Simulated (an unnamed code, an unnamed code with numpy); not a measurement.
# Ca2SeO (invented, started as CuAu-ordered zincblende): doping and the phonons, part 3 of 3

Does heavy doping soften Ca2SeO (invented, started as CuAu-ordered zincblende)? The cell was relaxed beforehand at this level; its volume lies 27.3 % under that of the starting entry.

unnamed code; DFT PBEsol, scalar-relativistic, plane waves, PAW.

So far. Step 9 (Ground state, charge 0 e/cell): At this level the gap is 1.83 eV on the k-mesh of the self-consistent run, which can miss the band edges.

### 15. Ground state, charge 0.4 e/cell

Contents of input.yaml:

```yaml
crystal:
  lattice:
    - [4.5698836389, 0.0, 0.0]
    - [0.0, 4.5698836389, 0.0]
    - [0.0, 0.0, 3.942143265]
  atoms:
    - { symbol: O, position: [0.0, 0.0, 0.0] }
    - { symbol: Se, position: [0.5, 0.5, 0.5] }
    - { symbol: Ca, position: [0.0, 0.5, -0.0001363024] }
    - { symbol: Ca, position: [0.5, 0.0, 1.0001363024] }
total_charge: 0.4
kpoints:
  mp_grid: { grid: [8, 8, 8] }
hamiltonian:
  xc: pbesol
scf:
  occupations: { method: fermi_dirac, width: 0.05 }
  n_extra_bands: 10
output:
  forces: true
  stress: true
  eigenvalues: true
  populations: true
```

The run is started by

```console
dft run input.yaml --threads 4 --pin off --max-ram 8192MiB --backend cpu --events-out ev --progress --plain --runs-dir out
```

Numbers of over 12 decimals in the logs are rounded to 6 here.

The program printed:

```text
[...]
Crystal: 4 atoms, lattice volume = 82.327 Å³
Basis set: ecut = 420 eV, 1589 PW (Γ), exchange–correlation on 64×64×54 points (8 copies of the dense FFT grid, shifted against one another)
Bands: 31, of which v1, the nominal top of the filled ones, is band 21 counted from 1 (20 counted from 0)
Symmetry: 8 space group operations
[...]
k-points: 75 of 512 (time reversal used)
[...]
k-point 2: bands = [... 17 lower, 5.3547, 5.8998, 6.1876, 6.1876, 10.2660, 10.4518, 11.5266, 12.2736, ... 6 higher]
  k-point 74: bands = [... 17 lower, 4.5211, 4.9961, 5.4298, 5.4298, 10.5327, 10.5327, 11.8627, 12.6212, ... 6 higher]
--- Löwdin populations: 4 sites ---
  site symbol       q [e]
     0      O      7.2050
     1     Se     17.1041
     2     Ca      8.3600
     3     Ca      8.3600
  spilling = 0.013724 (of n_electrons = 41.600000)
[key lines of the parts left out:]
SCF converged after 9 iterations
Free energy (F): -9581.720557 eV
Fermi energy:    6.273443 eV
P = ⅓ Tr σ = 4.3866 GPa (43.866 kbar)
```

Elapsed: 11 s, on 4 threads of Arm Neoverse N1, shared host; peak memory 0.53 GiB; 42 s of CPU time.

### 16. Phonons, charge 0.4 e/cell

input.yaml, as its differences from that of step 15:

```diff
@@ -19,5 +19,4 @@
 output:
-  forces: true
-  stress: true
   eigenvalues: true
-  populations: true
+phonons:
+  method: dfpt
```

The program printed:

```text
[...]
Crystal: 4 atoms, lattice volume = 82.327 Å³
Basis set: ecut = 420 eV, 1589 PW (Γ), exchange–correlation on 64×64×54 points (8 copies of the dense FFT grid, shifted against one another)
Bands: 31, of which v1, the nominal top of the filled ones, is band 21 counted from 1 (20 counted from 0)
Symmetry: 8 space group operations
k-points: 125 of 512 (irreducible under 4 space group operations, time reversal used)
[...]
k-point 1: bands = [... 17 lower, 5.4487, 6.2537, 6.3866, 6.3866, 9.4767, 10.1442, 10.8197, 10.8988, ... 6 higher]
  k-point 2: bands = [... 17 lower, 5.3547, 5.8998, 6.1876, 6.1876, 10.2660, 10.4518, 11.5265, 12.2736, ... 6 higher]
  k-point 124: bands = [... 17 lower, 4.5211, 4.9961, 5.4298, 5.4298, 10.5327, 10.5327, 11.8627, 12.6212, ... 6 higher]
[...]
ASR residual: 6.999e-5 → 0.000e0 eV/Å²; symmetrization residual: 5.090e-6 eV/Å²
  ASR residual per site (eV/Å²): 4.93e-5 8.23e-6 7.00e-5 7.00e-5
[...]
[key lines of the parts left out:]
SCF converged after 11 iterations
Free energy (F): -9581.720557 eV
Fermi energy:    6.273471 eV
```

It took 100 s on 4 threads; peak memory 1.1 GiB; 6.3 min of CPU time.

### 17. The series

This step: DFT PBEsol, scalar-relativistic, plane waves, PAW (unnamed code with numpy post-processing).

At the cell of the ground state; adiabatic phonons, no LO-TO term. Series, by row:

| cell charge x on a uniform background (positive: holes) (e/cell) | carriers (cm^-3) | pressure change (GPa) | gap between the band sets (eV) | Fermi level - valence top (eV) | largest force component (eV/Å) | highest Γ mode (cm⁻¹) | lowest optical Γ mode (cm⁻¹) | lowest mode off Γ (cm⁻¹) |
| --- | --- | --- | --- | --- | --- | --- | --- | --- |
| -0.4 | 4.86e21 | -4.278 | 1.919 | 3.275 | 6.00e-4 | 323.5 | 88.7 | - |
| -0.16 | 1.94e21 | -1.826 | 1.868 | 2.768 | 4.00e-4 | 311.1 | 72.8 | - |
| -0.04 | 4.86e20 | -0.486 | 1.84 | 2.278 | 3.00e-4 | 306 | 61.3 | - |
| 0 | 0 | 0 | 1.827 | - | 2.00e-4 | 304 | 54.8 | - |
| 0.04 | 4.86e20 | 0.448 | 1.887 | -0.1438 | 2.00e-4 | 309.9 | 54.9 | - |
| 0.16 | 1.94e21 | 1.762 | 2.031 | -0.27 | 2.00e-4 | 323.8 | 55.2 | - |
| 0.4 | 4.86e21 | 4.391 | 2.242 | -0.3881 | 2.00e-4 | 343.8 | 56.1 | - |

The frequency by cell charge x on a uniform background (positive: holes):

| cell charge x on a uniform background (positive: holes) (e/cell) | highest Γ mode (cm⁻¹) | lowest optical Γ mode (cm⁻¹) |
| --- | --- | --- |
| -0.400 | 324 | 88.7 |
| -0.160 | 311 | 72.8 |
| -0.040 | 306 | 61.3 |
| 0.000 | 304 | 54.8 |
| 0.040 | 310 | 54.9 |
| 0.160 | 324 | 55.2 |
| 0.400 | 344 | 56.1 |

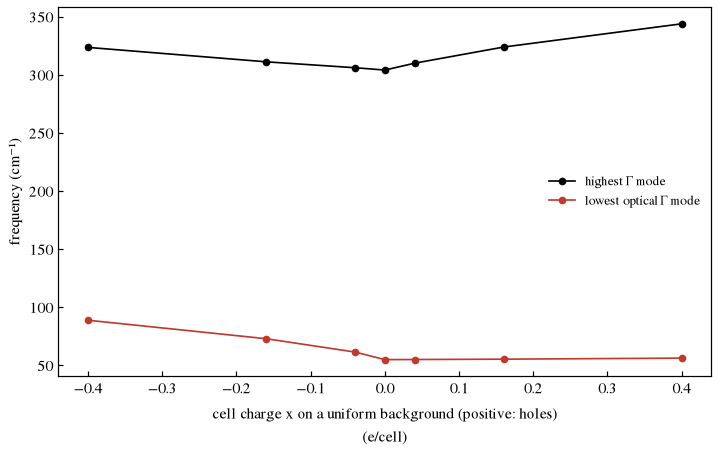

Frequency against cell charge x on a uniform background (positive: holes).

### 18. Summary of results

```
cell charge x on a uniform background (positive: holes) (e/cell), first and last : -0.4 and 0.4
pressure change (GPa), first and last                                            : -4.278 and 4.391
gap between the band sets (eV), first and last                                   : 1.919 and 2.242
Fermi level - valence top (eV), first and last                                   : 3.275 and -0.3881
largest force component (eV/Å), first and last                                   : 6.00e-4 and 2.00e-4
highest Γ mode (cm⁻¹), first and last                                            : 323.5 and 343.8
lowest optical Γ mode (cm⁻¹), first and last                                     : 88.7 and 56.1
```

In words: With electrons at 4.9e21 cm⁻³ the highest zone-centre frequency rises by 6.4 %. With holes at 4.9e21 cm⁻³ the highest zone-centre frequency rises by 13.1 %. The highest zone-centre frequency goes from 304 to 344 cm⁻¹ at the last point. Frequencies are ranked by size, not followed by pattern, so where modes cross a single mode can soften far more than these figures show. In the members of the series only the zone centre was solved for the phonons. The ions stay at the places of the neutral crystal. The added charge is neutralised by a uniform background, so no dopant atoms are present, and the pressure of such a cell depends on that convention. Spin–orbit coupling is left out, which can shift and split bands of the heavier elements. The structure was built on a prototype and is not known to exist; its stability against other structures was not tested. The relaxation ended in space group P4/mmm.

[Launcher and loader lines and one remark on files are left out of these logs.]

[Logs are printed without paths, hosts, clocks, repeated set-up lines and the standing remarks that a program may print on its own settings, such as how far it seeks lower states.]

[Hosts, paths, dates, database ids (printed as entryN), source tags and the programs' standing remarks are cut or masked in the printed files.]
